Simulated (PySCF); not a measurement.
# C$_{4}$H$_{13}$NOSi$_{2}$ (SMILES CN[SiH2]C(=O)CC[SiH3]): what the fields show

Input

```
{"job": {"kind": "nmr", "xc": "PBE0", "basis": "pcSseg-1"}, "charge": 0, "multiplicity": 1}
C      3.833391    -0.553682    -0.527535
N      2.405905    -0.482471    -0.342152
Si     1.567653     0.664539     0.594562
C     -0.257842     0.212709     0.245622
O     -0.539152    -0.543064    -0.662956
C     -1.334224     0.784142     1.112805
C     -2.693231     0.713666     0.435415
Si    -2.978080    -0.937310    -0.489125
H      4.322963    -0.024001     0.286055
H      4.147643    -0.098816    -1.472172
H      4.168735    -1.592834    -0.518782
H      1.890014    -1.000192    -1.039861
H      1.868629     0.497026     2.020386
H      1.753757     2.082217     0.242771
H     -1.058181     1.797009     1.418928
H     -1.328715     0.164816     2.017137
H     -3.472596     0.868246     1.179928
H     -2.773518     1.535595    -0.276959
H     -2.375689    -2.066540     0.217953
H     -4.438674    -1.149500    -0.366419
H     -2.717708    -0.854614    -1.921369
```

Run with:

```sh
OMP_NUM_THREADS=1 python probes_run.py task.json out
```

Geometry: GFN2-xTB.

Theory: PBE0/pcSseg-1, SCF density, gas phase, non-relativistic (PySCF 2.14.0).

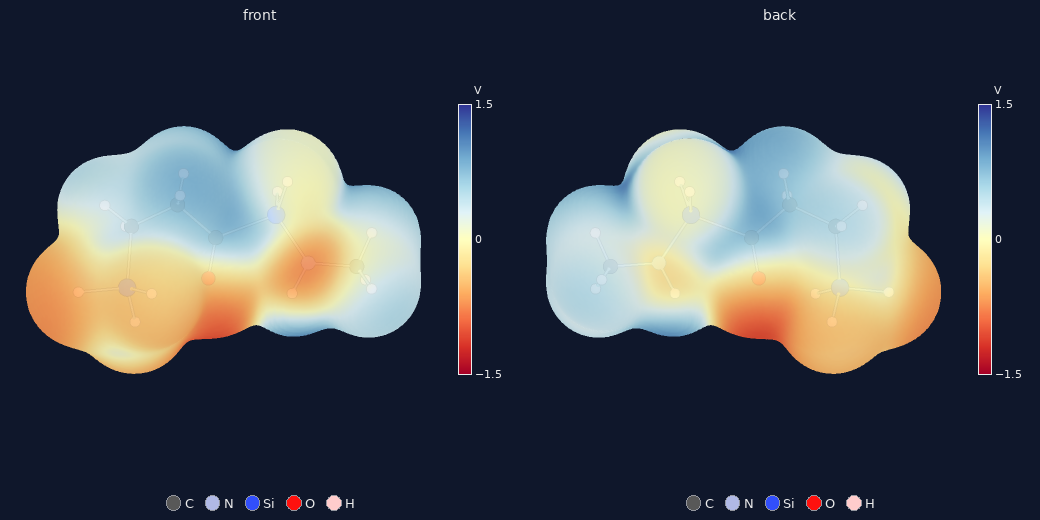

Figure 1. The molecular electrostatic potential painted on the density surface at 0.001 e/bohr³, seen from the front and from behind; red is negative and blue positive.

> Describe the electrostatic potential map.

The most negative region (about −1.0 V, or −23 kcal/mol for a unit charge) lies over O5, the most positive (about +1.1 V, or +25 kcal/mol for a unit charge) over Si3 and H12. O5 is a likely acceptor of a hydrogen bond.

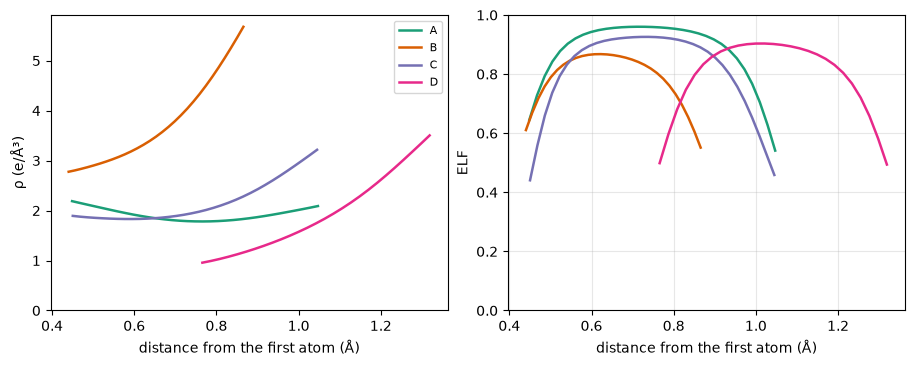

Figure 2. Total electron density and ELF along straight lines between neighbouring atoms. The curves leave out the atomic cores.

> Which curve belongs to which contact (C–C, C–N, C–O and Si–N)? The first atom named is at distance zero.

Curve A: C–C (1.50 Å): the density is about 1.8 e/Å³ at the midpoint; the ELF peaks at about 0.95 between the atoms (a shared electron pair). Curve B: C–O (1.21 Å): the density is about 3.2 e/Å³ at the midpoint; the ELF peaks at about 0.85 between the atoms; a short, multiple covalent bond. Curve C: C–N (1.44 Å): the density is about 1.9 e/Å³ at the midpoint; the ELF peaks at about 0.95 between the atoms; a covalent bond. Curve D: Si–N (1.70 Å): ρ at the midpoint is about 1.1 e/Å³; the ELF peaks at about 0.90 between the atoms (a polar covalent bond).

Time and hardware: the PBE0/pcSseg-1 NMR shielding run behind this (21 atoms in its input) took 2.7 min of wall time on one thread of Intel Xeon at 2.5 GHz, with a peak memory of 0.96 GiB. The host was shared with other jobs.
